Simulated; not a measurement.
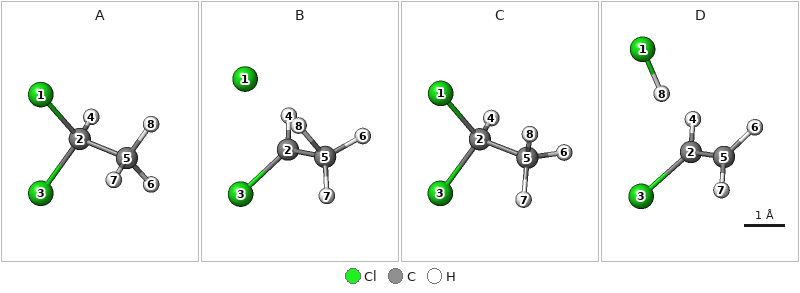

4 geometries from a converged minimum-energy path of C₂H₄Cl₂, shuffled. Style: ball-and-stick. Shown at a tilt.

Level of theory: RKS PBE0-D4/def2-SVP. Set-up: 5 movable images; climbing image; force threshold 0.03 eV/Å; iteration limit 60; starting path through a guess of the saddle point.

> Which of them lies highest in energy?

B. In order along the path, whose images run from 0 to 6: A (image 0, 0.00 eV), C (image 2, +0.20 eV), B (image 4, +2.50 eV), D (image 6, +0.92 eV). Breaking: C5–H8 (1.10 → 1.25 at the top → 2.39 Å), Cl1–C2 (1.78 → 2.64 at the top → 3.66 Å). Forming: Cl1–H8 (2.89 → 1.79 at the top → 1.29 Å).

The run took 2.2 min on 2 threads of Arm Neoverse V1, on a shared host, peak memory 0.17 GiB.
